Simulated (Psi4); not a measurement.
# GeTe (SMILES [Ge][Te]) in Psi4

Wanted: the energy in a field of GeTe.

The results are computed with Psi4 1.11.

## (1) The molecule

GeTe: 2 atoms, total charge 0, spin state singlet. SMILES: `[Ge][Te]`. Geometry: the measured bond length.

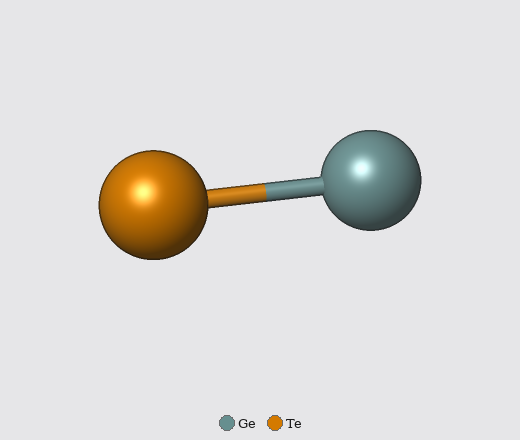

Viewed from a chosen angle; germanium teal, tellurium orange.

## (2) The input as written

File input.dat:

```
memory 1600 MB

molecule {
  Ge     0.000000     0.000000     0.000000
  Te     0.000000     0.000000     2.340165
  symmetry c2h
  no_reorient
  no_com
}

set basis STO-3G
set perturb_h true
set perturb_with dipole
set perturb_dipole [0.01, 0.0, 0.0]
set scf_type pk
set ddx true
set ddx_model pcm
set ddx_solvent carbontetrachloride
set ddx_radii_set uff

e_tot, wfn = energy('wb97x', return_wfn=True)
```

Command:

```sh
$ psi4 input.dat output.dat -n 1
```

output.dat:

```text
Psi4 1.11 release

RuntimeError:
Fatal Error: User specified point group (C2h(Z)) is not a subgroup of the highest detected point group (C2v(Z)). If this is because the symmetry increased, try to start the calculation again from the last geometry, after checking any symmetry-dependent input, such as DOCC.

Printing out the relevant lines from the Psithon --> Python processed input file:
    from psi4.driver.wrapper_database import database, db, DB_RGT, DB_RXN
    from psi4.driver.wrapper_autofrag import auto_fragments
    psi4_io = core.IOManager.shared_object()
    core.set_memory_bytes(1600000000)

--> geometry("""
      Ge     0.000000     0.000000     0.000000
      Te     0.000000     0.000000     2.340165
      symmetry c2h
      no_reorient
      no_com

!----------------------------------------------------------------------------------!
!                                                                                  !
! Fatal Error: User specified point group (C2h(Z)) is not a subgroup of the        !
!     highest detected point group (C2v(Z)). If this is because the symmetry       !
!     increased, try to start the calculation again from the last geometry, after  !
!     checking any symmetry-dependent input, such as DOCC.                         !
!                                                                                  !
!----------------------------------------------------------------------------------!

    Psi4 run time: 0:00:00.00
```

Wall time 0.86 s (1 thread of Intel Xeon Platinum 8488C (Sapphire Rapids), shared host); peak memory 0.13 GiB.

## (3) What went wrong

The program refused the input.

The log says `Fatal Error: User specified point group`. What is wrong: the symmetry typed doesn't match the structure or state. To mend it: symmetry c1 in place of c2h.
